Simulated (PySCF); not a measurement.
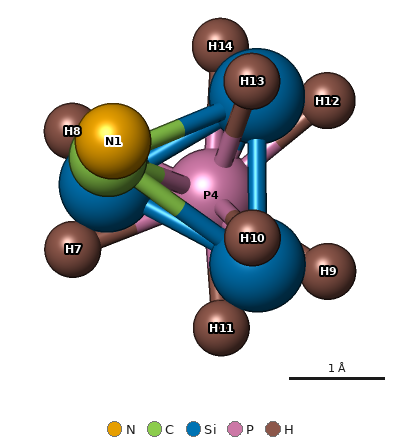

**Figure 1.** The structure (ball-and-stick view, seen at a tilt; atoms are numbered from 1 in the order of the input).

## CH$_{8}$NPSi$_{3}$ (charge +2): NMR shielding calculation

The run: NMR shielding calculation of CH$_{8}$NPSi$_{3}$, charge +2. Method and program: GIAO LDA/pcSseg-1 NMR shielding, non-relativistic, gas phase (PySCF 2.14.0).

The run did not end well. The geometry comes from this level: GFN2-xTB, altered.

**The input**
```
{"job": {"kind": "nmr", "xc": "LDA", "basis": "pcSseg-1", "pop": false, "scf": {"max_cycle": 81}}, "charge": 2, "multiplicity": 1}
N     -1.324580    -0.603317    -0.737711
C     -0.925679    -0.737936    -0.301385
Si    -0.243106    -0.895279     0.396586
P      0.513824     0.004358     0.439151
Si    -0.205718     0.933008     0.557508
Si     0.864731     0.091747    -0.684817
H     -0.625128    -0.947280     1.067266
H      0.130707    -1.541540     0.194023
H      0.250862     1.556157     0.552693
H     -0.728663     0.972824    -0.011435
H     -0.556440     0.845040     1.240865
H      1.339867     0.700346    -0.711144
H      0.270056     0.187691    -1.170534
H      1.238908    -0.566069    -0.842793
```

The first line tells a small driver script what to run in PySCF; the rest is the geometry in Å.

Machine: 1 CPU thread, shared host.

Launch command:
```bash
OMP_NUM_THREADS=1 python <driver script> task.json out
```

**What the program printed**
```
final grid: 112880 points
cycle   1  E = -1286.4608521485  dE =  2.321e+01  |g| = 2.426e+00  |ddm| = 1.181e+01
cycle   2  E = -1281.0545563705  dE =  5.406e+00  |g| = 5.030e+00  |ddm| = 2.304e+01
cycle   3  E = -1286.7022176976  dE = -5.648e+00  |g| = 1.728e+00  |ddm| = 2.352e+01
cycle   4  E = -1286.7185272840  dE = -1.631e-02  |g| = 1.588e+00  |ddm| = 9.786e+00
cycle   5  E = -1287.1611805489  dE = -4.427e-01  |g| = 1.053e+00  |ddm| = 8.026e+00
cycle   6  E = -1287.2326972081  dE = -7.152e-02  |g| = 7.898e-01  |ddm| = 5.032e+00
cycle   7  E = -1287.4158119582  dE = -1.831e-01  |g| = 3.060e-01  |ddm| = 5.588e+00
cycle   8  E = -1287.3830582756  dE =  3.275e-02  |g| = 3.990e-01  |ddm| = 4.769e+00
cycle   9  E = -1287.3355809000  dE =  4.748e-02  |g| = 6.061e-01  |ddm| = 5.805e+00
cycle  10  E = -1287.3383535140  dE = -2.773e-03  |g| = 6.051e-01  |ddm| = 1.372e+00
[... 61 cycles left out ...]
cycle  72  E = -1287.4555539479  dE =  2.746e-05  |g| = 1.103e-02  |ddm| = 8.075e-02
cycle  73  E = -1287.4550222663  dE =  5.317e-04  |g| = 3.720e-02  |ddm| = 2.230e-01
cycle  74  E = -1287.4555868765  dE = -5.646e-04  |g| = 5.084e-03  |ddm| = 3.146e-01
cycle  75  E = -1287.4555640427  dE =  2.283e-05  |g| = 9.109e-03  |ddm| = 3.373e-02
cycle  76  E = -1287.4555778858  dE = -1.384e-05  |g| = 6.979e-03  |ddm| = 1.652e-02
cycle  77  E = -1287.4555971443  dE = -1.926e-05  |g| = 1.140e-03  |ddm| = 5.967e-02
cycle  78  E = -1287.4555974799  dE = -3.355e-07  |g| = 8.275e-04  |ddm| = 1.475e-02
cycle  79  E = -1287.4555969979  dE =  4.820e-07  |g| = 1.345e-03  |ddm| = 4.390e-03
cycle  80  E = -1287.4555977528  dE = -7.549e-07  |g| = 6.032e-05  |ddm| = 1.063e-02
cycle  81  E = -1287.4555977537  dE = -8.768e-10  |g| = 4.167e-05  |ddm| = 7.368e-04
SCF not converged, last energy = -1287.4555977537
```

**What the run reported**

```tsv
quantity	value
outcome	not converged
total energy	−1287.455598 hartree
HOMO	−19.63 eV
LUMO	−19.61 eV
wall time	96 s
peak memory	0.57 GiB
```

Some settings of this run were drawn to be unusual or wrong. The run did not converge. At least one of its steps failed, so the values that rest on that step are not results.

Hardware used: one thread of Arm Neoverse V2. The machine was shared with other jobs.
